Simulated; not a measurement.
# BCl2H3O4Si (SMILES OB(O)O[Si](O)(Cl)Cl): what the fields show

```xyz
11

B     0.6490   -0.1846   -0.5184
Cl   -0.2774    2.0590    2.8079
Cl    2.1226    3.3828    0.9599
O     1.5188   -1.0961    0.0252
O    -0.0275   -0.4957   -1.6502
O     0.4882    1.0227    0.1035
O     2.2715    0.5753    2.0900
Si    1.2010    1.6351    1.4670
H     1.5669   -1.9135   -0.4810
H    -0.6037    0.2217   -1.9336
H     2.3019   -0.2561    1.5861
```

Geometry: PBE0-D4/def2-SVP.

Computed with isolated molecule in a Gaussian basis; Kohn-Sham density functional theory, functional PBE0.

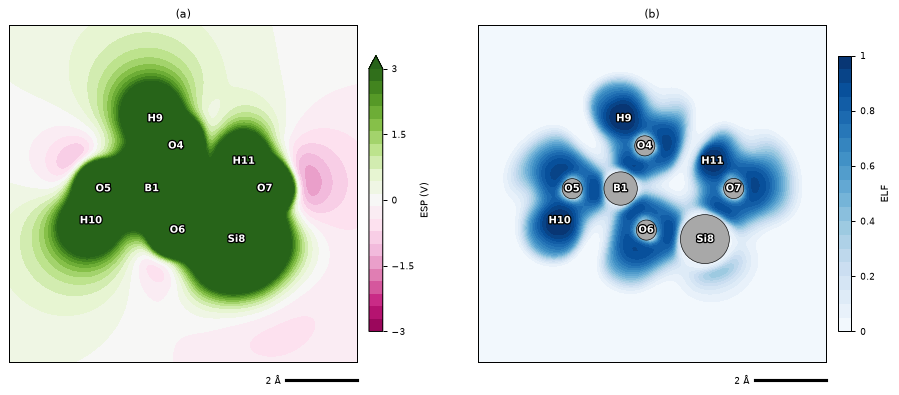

Figure 1. (a) molecular electrostatic potential; (b) electron localisation function on the plane of atoms O4, B1 and O5. Grey discs cover the atomic cores in the ELF map.

Describe what can be read from this map.

Answer. Atoms in the plane: B, O, Si and H.
B–O (1.35 Å): the ELF peaks at about 0.90 between the atoms, as expected for a polar covalent bond.
Si–O (1.63 Å): the ELF peaks at about 0.85 between the atoms, as expected for a shared but strongly polarised pair.
O–H (0.96 Å): the ELF climbs to about 1 towards the hydrogen, as it does in any bond to H (a covalent bond by its length).
The ELF also peaks beside O6, O7 and O5, away from the bonds: lone-pair regions.
In this plane, outside the dense part of the molecule, the potential is most negative (−1.4 V) near O7.

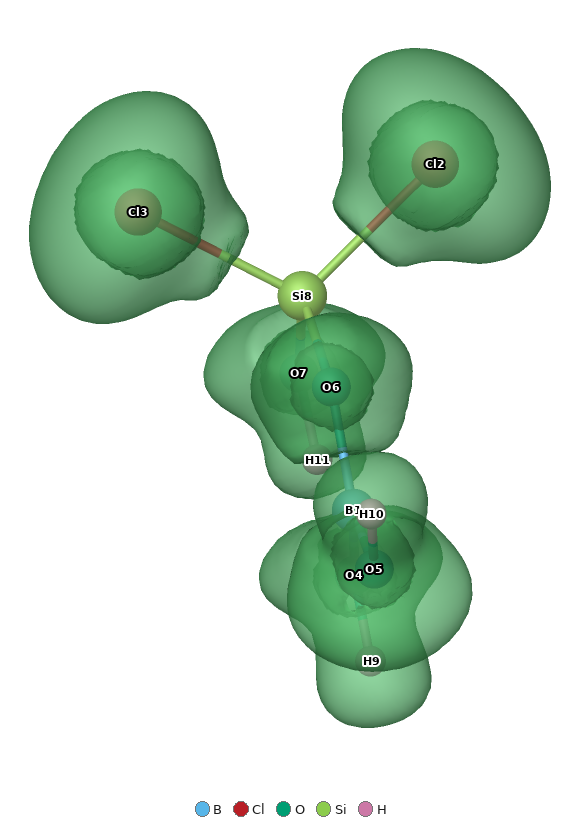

Figure 2. Isosurface of the ELF at 0.75 (green), seen at an oblique angle. Core shells and regions of very low density are left out.

Identify the bonds, lone pairs and shells in this picture.

Answer. The ELF exceeds this value in two regions on Cl in which the atom's valence shell and bonds are merged, one region on O in which the atom's valence shell and bonds are merged and three joined regions spread over several atoms (H, O), in which their bonds and any lone pairs are merged.

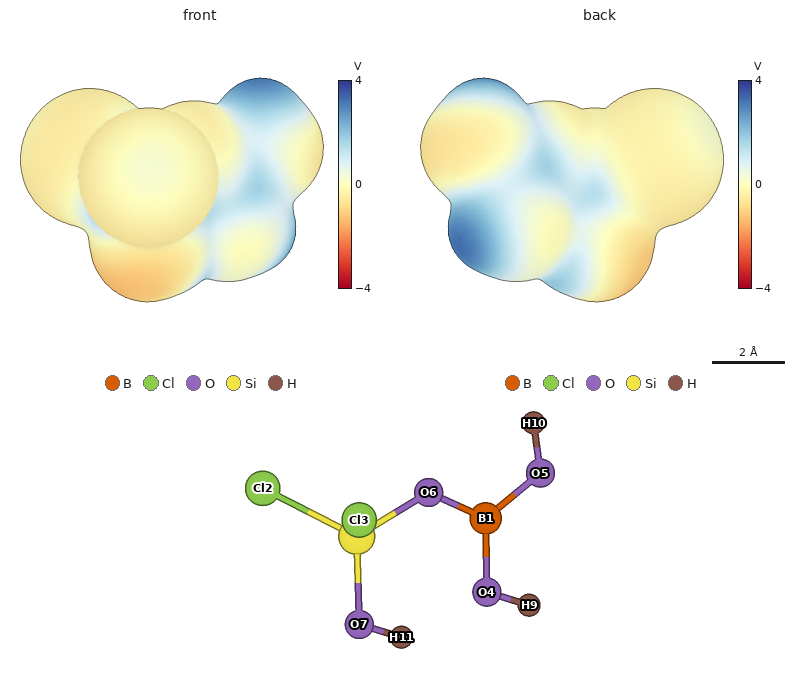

Figure 3. The molecular electrostatic potential painted on the density surface at 0.002 e/bohr³, seen from the front and from behind; the colour scale runs from red (negative) to blue (positive). The bare structure is drawn below in the same view.

Where is the surface potential most negative and most positive?

Answer. The most negative region (about −1.3 V) lies over O7, the most positive (about +3.1 V) over H9. Cl2 shows a σ-hole: about +0.2 V at the tip opposite its bond, against about −0.4 V on its flanks. Cl3 shows a σ-hole: about +0.2 V at the tip opposite its bond, against about −0.4 V on its flanks. O7 is a likely acceptor of a hydrogen bond.

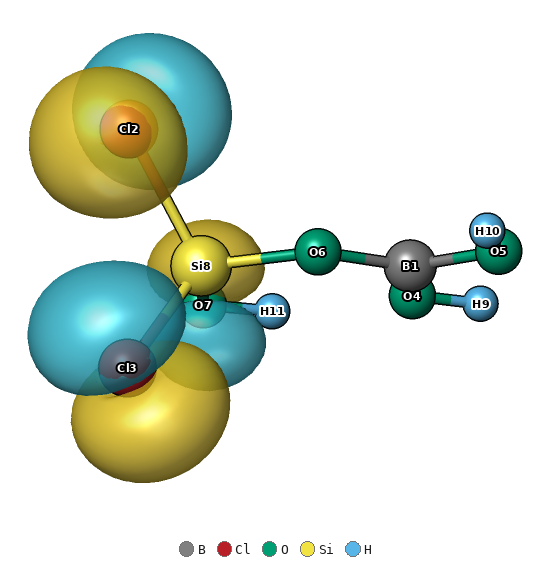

Figure 4. One frontier orbital at ±0.1 Å⁻³ᐟ² (yellow and cyan are the two phases), seen from one side.

Which orbital is it: HOMO or LUMO?

Answer. The HOMO, at −9.15 eV. Its weight (Hirshfeld) is mainly on Cl3 (about 40 %), Cl2 (about 40 %) and O7 (about 15 %); largely a combination of lone pairs on Cl3, Cl2 and O7.

Cost: the run behind this (11 atoms in its input) took 14 s (wall time) on 2 threads of Arm Neoverse V1. Launch command: `dft run input.yaml --threads 2 --pin off --max-ram 6090MiB --events-out events.jsonl --progress --plain --runs-dir runs`. The host was shared, and the program was a development build.
